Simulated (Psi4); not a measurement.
## Geometry relaxation, with input and output: CH₄GeS (part 1 of 2)

CH₄GeS, SMILES C[S][GeH], computed with PBE0/def2-TZVP, RKS, dispersion D4 (Psi4 1.11).

The geometry comes from this level: own PBE0/def2-TZVP.

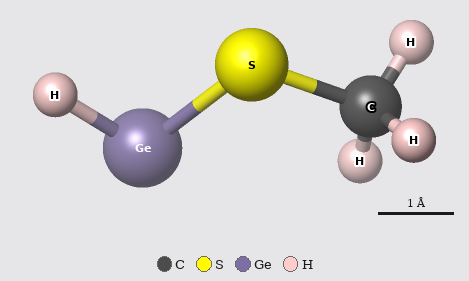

Figure 1. The input geometry (ball-and-stick view, seen at a tilt). Sticks mark near contacts.

Results in brief:

- outcome: converged
- total energy: −2515.289626 hartree
- dispersion energy: −0.004679 hartree
- basis functions: 140
- HOMO: −6.77 eV
- LUMO: −2.32 eV
- dipole moment: 1.50 D
- hardware: 2 threads of Intel Xeon (Granite Rapids), 192 GiB of memory available, shared host
- wall time: 7.8 s (CPU time 20 s)
- peak memory: 0.85 GiB

The input (job.inp):
```
memory 3.3 GB

molecule molecule1 {
  C     -0.831380     0.755000    -0.215050
  S      0.407950     0.068270     0.915040
  Ge     1.328020    -1.539400    -0.252950
  H     -0.825100     0.225980    -1.168560
  H     -0.611930     1.809180    -0.383440
  H     -1.816350     0.665970     0.242890
  H      2.278860    -1.859970     0.985540
  units angstrom
  symmetry c1
}

set basis def2-TZVP
set scf_type df
set geom_maxiter 50
set max_force_g_convergence 0.0002

optimize('pbe0-d4')
```

Run as:
```bash
psi4 -n 2 job.inp job.out
```

The program's output:
```
Psi4 1.11 release

gradient() will perform analytic gradient computation.

   => Loading Basis Set <=

    Name: DEF2-TZVP
    Role: ORBITAL
    Keyword: BASIS

   => PBE0-D4(BJ,EEQ)ATM: Empirical Dispersion <=

        a1 =       0.400856
        a2 =       5.029288
       alp =      16.000000
        s6 =       1.000000
        s8 =       1.200655
        s9 =       1.000000
        ga =       3.000000
        gc =       2.000000
        wf =       6.000000

         ---------------------------------------------------------
                                   SCF
                              RKS Reference
                        2 Threads,   3147 MiB Core
         ---------------------------------------------------------

  ==> Geometry <==

    Molecular point group: c1
    Full point group: C1

    Geometry (in Angstrom), charge = 0, multiplicity = 1:

       Center              X                  Y                   Z               Mass
    ------------   -----------------  -----------------  -----------------  -----------------
         C           -1.653635272172     1.589153469688    -0.277799136296    12.000000000000
         S           -0.414305272172     0.902423469688     0.852290863704    31.972071174400
         GE           0.505764727828    -0.705246530312    -0.315699136296    73.921177761000
         H           -1.647355272172     1.060133469688    -1.231309136296     1.007825032230
         H           -1.434185272172     2.643333469688    -0.446189136296     1.007825032230
         H           -2.638605272172     1.500123469688     0.180140863704     1.007825032230
         H            1.456604727828    -1.025816530312     0.922790863704     1.007825032230

  Running in c1 symmetry.

  Rotational constants: A =      0.53839  B =      0.09355  C =      0.08092 [cm^-1]
  Rotational constants: A =  16140.48176  B =   2804.56225  C =   2425.79212 [MHz]
  Nuclear repulsion =  233.566086825519619

  Charge       = 0
  Multiplicity = 1
  Electrons    = 58
  Nalpha       = 29
  Nbeta        = 29

  ==> Algorithm <==

  SCF Algorithm Type is DF.
  DIIS enabled.
  MOM disabled.
  Fractional occupation disabled.
  Guess Type is SAD.
  Energy threshold   = 1.00e-08
  Density threshold  = 1.00e-08
  Integral threshold = 1.00e-12

  ==> Primary Basis <==

  Basis Set: DEF2-TZVP
    Blend: DEF2-TZVP
    Number of shells: 56
    Number of basis functions: 140
    Number of Cartesian functions: 157
    Spherical Harmonics?: true
    Max angular momentum: 3

  ==> DFT Potential <==

   => LibXC <=

    Version 7.1.2

   => Composite Functional: PBE0-D4BJEEQATM <=

    PBE0-d4bjeeqatm Hyb-GGA Exchange-Correlation Functional

    Deriv               =              1
    GGA                 =           TRUE
    Meta                =          FALSE

    Exchange Hybrid     =           TRUE
    MP2 Hybrid          =          FALSE

   => Exchange Functionals <=

    0.7500   Perdew, Burke & Ernzerhof

   => Exact (HF) Exchange <=

    0.2500               HF

   => Correlation Functionals <=

    1.0000   Perdew, Burke & Ernzerhof

   => LibXC Density Thresholds  <==

    XC_HYB_GGA_XC_PBEH:  1.00E-15

   => Molecular Quadrature <=

    Radial Scheme          =       TREUTLER
    Pruning Scheme         =           NONE
    Nuclear Scheme         =       TREUTLER

    Blocking Scheme        =         OCTREE
    BS radius alpha        =              1
    Pruning alpha          =              1
    Radial Points          =             75
    Spherical Points       =            302
    Total Points           =         150664
    Total Blocks           =           1164
    Max Points             =            256
    Max Functions          =            136
    Weights Tolerance      =       1.00E-15

   => Loading Basis Set <=

    Name: (DEF2-TZVP AUX)
    Role: JKFIT
    Keyword: DF_BASIS_SCF

  ==> Integral Setup <==

  DFHelper Memory: AOs need 0.084 GiB; user supplied 1.843 GiB.
  SCF_SUBTYPE=INCORE selected. In-core MEM_DF algorithm will be used.
  Using in-core AOs.

  ==> MemDFJK: Density-Fitted J/K Matrices <==

    J tasked:                   Yes
    K tasked:                   Yes
    wK tasked:                   No
    Memory [MiB]:              1886
    Algorithm:                 Core
    Schwarz Cutoff:           1E-12
    Mask sparsity (%):       2.9490
    Fitting Condition:        1E-10

   => Auxiliary Basis Set <=

  Basis Set: (DEF2-TZVP AUX)
    Blend: DEF2-UNIVERSAL-JKFIT
    Number of shells: 147
    Number of basis functions: 541
    Number of Cartesian functions: 695
    Spherical Harmonics?: true
    Max angular momentum: 5

  Cached 100.0% of DFT collocation blocks in 0.463 [GiB].

  Minimum eigenvalue in the overlap matrix is 1.4011845799E-03.
  Reciprocal condition number of the overlap matrix is 2.0774307641E-04.
    Using symmetric orthogonalization.

  ==> Pre-Iterations <==

  SCF Guess: Superposition of Atomic Densities via on-the-fly atomic UHF (no occupation information).

   -------------------------
    Irrep   Nso     Nmo
   -------------------------
     A        140     140
   -------------------------
    Total     140     140
   -------------------------

  ==> Iterations <==

                           Total Energy        Delta E     RMS |[F,P]|

   @DF-RKS iter SAD: -2511.60170239771878   -2.51160e+03   0.00000e+00
   @DF-RKS iter   1: -2513.37421751560169   -1.77252e+00   2.29224e-02 DIIS/ADIIS
   @DF-RKS iter   2: -2496.62815108319319    1.67461e+01   7.47856e-02 DIIS/ADIIS
   @DF-RKS iter   3: -2514.68061064761423   -1.80525e+01   1.34292e-02 DIIS/ADIIS
   @DF-RKS iter   4: -2515.24953157044092   -5.68921e-01   1.98458e-03 DIIS/ADIIS
   @DF-RKS iter   5: -2515.27654282461663   -2.70113e-02   1.12204e-03 DIIS/ADIIS
   @DF-RKS iter   6: -2515.28943970665659   -1.28969e-02   1.28895e-04 DIIS/ADIIS
   @DF-RKS iter   7: -2515.28961813637352   -1.78430e-04   2.42254e-05 DIIS
   @DF-RKS iter   8: -2515.28962359752722   -5.46115e-06   1.27193e-05 DIIS
   @DF-RKS iter   9: -2515.28962538627911   -1.78875e-06   4.10761e-06 DIIS
   @DF-RKS iter  10: -2515.28962560589753   -2.19618e-07   5.61904e-07 DIIS
   @DF-RKS iter  11: -2515.28962561022081   -4.32328e-09   1.69095e-07 DIIS
   @DF-RKS iter  12: -2515.28962561058916   -3.68345e-10   5.91835e-08 DIIS
   @DF-RKS iter  13: -2515.28962561063872   -4.95675e-11   8.14769e-09 DIIS
  Energy and wave function converged.

  ==> Post-Iterations <==

   Electrons on quadrature grid:
      Ntotal   =   58.0000100100 ; deviation = 1.001e-05

    Orbital Energies [Eh]
    ---------------------

    Doubly Occupied:

       1A   -399.100046     2A    -89.027393     3A    -49.916614
       4A    -44.399030     5A    -44.396719     6A    -44.395528
       7A    -10.252851     8A     -8.005987     9A     -6.283064
      10A     -5.941522    11A     -5.937450    12A     -5.937029
      13A     -4.442697    14A     -4.435885    15A     -4.431710
      16A     -1.237496    17A     -1.235602    18A     -1.231888
      19A     -1.228675    20A     -1.226233    21A     -0.804402
      22A     -0.664097    23A     -0.510392    24A     -0.448930
      25A     -0.447174    26A     -0.375065    27A     -0.314904
      28A     -0.276332    29A     -0.248836

    Virtual:

      30A     -0.085215    31A      0.009357    32A      0.042303
      33A      0.059408    34A      0.089090    35A      0.105644
      36A      0.118085    37A      0.166727    38A      0.169119
      39A      0.186383    40A      0.209348    41A      0.217355
      42A      0.226021    43A      0.259975    44A      0.263820
      45A      0.279754    46A      0.307708    47A      0.318200
      48A      0.361134    49A      0.382074    50A      0.395434
      51A      0.397693    52A      0.431683    53A      0.444171
      54A      0.475944    55A      0.480273    56A      0.486511
      57A      0.510664    58A      0.524781    59A      0.555225
      60A      0.595647    61A      0.710556    62A      0.790840
      63A      0.808833    64A      0.896573    65A      0.901908
      66A      0.907332    67A      0.922065    68A      0.937574
      69A      0.951837    70A      0.991971    71A      1.002849
      72A      1.002948    73A      1.050535    74A      1.071264
      75A      1.093792    76A      1.179163    77A      1.199994
      78A      1.254572    79A      1.299058    80A      1.471803
      81A      1.493065    82A      1.495363    83A      1.528243
      84A      1.530633    85A      1.565482    86A      1.580406
      87A      1.630246    88A      1.667839    89A      1.689846
      90A      1.692185    91A      1.712877    92A      1.735718
      93A      1.804571    94A      1.830135    95A      1.843637
      96A      1.847058    97A      1.868409    98A      1.986765
      99A      2.054178   100A      2.066227   101A      2.121140
     102A      2.170598   103A      2.195833   104A      2.254444
     105A      2.308112   106A      2.318518   107A      2.361757
     108A      2.505152   109A      2.549341   110A      2.562567
     111A      2.652253   112A      2.654776   113A      2.657862
     114A      2.717988   115A      2.734125   116A      2.764125
     117A      2.798864   118A      2.888479   119A      2.982755
     120A      3.047525   121A      3.130601   122A      3.334516
     123A      3.363071   124A      3.390345   125A      3.526494
     126A      3.556078   127A      3.575979   128A      3.607128
     129A      3.766927   130A      4.105277   131A      4.207628
     132A      4.217600   133A      4.397756   134A      4.517320
     135A      5.402635   136A      8.919057   137A      9.146203
     138A      9.357471   139A     19.067630   140A     22.180895

    Final Occupation by Irrep:
              A
    DOCC [    29 ]
    NA   [    29 ]
    NB   [    29 ]

  @DF-RKS Final Energy: -2515.28962561063872

   => Energetics <=

    Nuclear Repulsion Energy =            233.5660868255196192
    One-Electron Energy =               -3964.4759560293582581
    Two-Electron Energy =                1299.5738200158918971
    DFT Exchange-Correlation Energy =     -83.9488979126085724
    Empirical Dispersion Energy =          -0.0046785100833791
    VV10 Nonlocal Energy =                  0.0000000000000000
    Total Energy =                      -2515.2896256106387227

Computation Completed

Properties will be evaluated at   0.000000,   0.000000,   0.000000 [a0]

Properties computed using the SCF density matrix

 Multipole Moments:

 ------------------------------------------------------------------------------------
     Multipole            Electronic (a.u.)      Nuclear  (a.u.)        Total (a.u.)
 ------------------------------------------------------------------------------------
```
